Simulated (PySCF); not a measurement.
```xyz
2

P     0.0000    0.0000   -0.9415
P     0.0000    0.0000    0.9415
```

These are results of PySCF, PBE0/def2-TZVPPD, non-relativistic Hamiltonian with scalar-relativistic core potentials where named, at a bond length of 1.883 Å, not measurements.

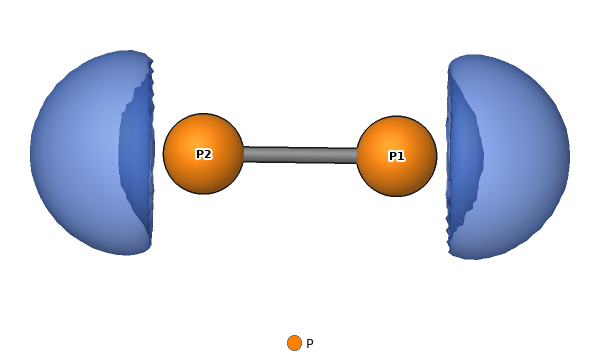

P2. Isosurface of the electron localisation function at 0.9 (blue), seen from one side. Core shells and regions of very low density are left out.

Identify the bonds, lone pairs and shells in this picture.

The surface consists of two lobes on P, pointing away from the bonds (lone pairs).

Values along some short contacts:
P–P (1.88 Å): the ELF peaks at about 0.85 between the atoms: a covalent bond.
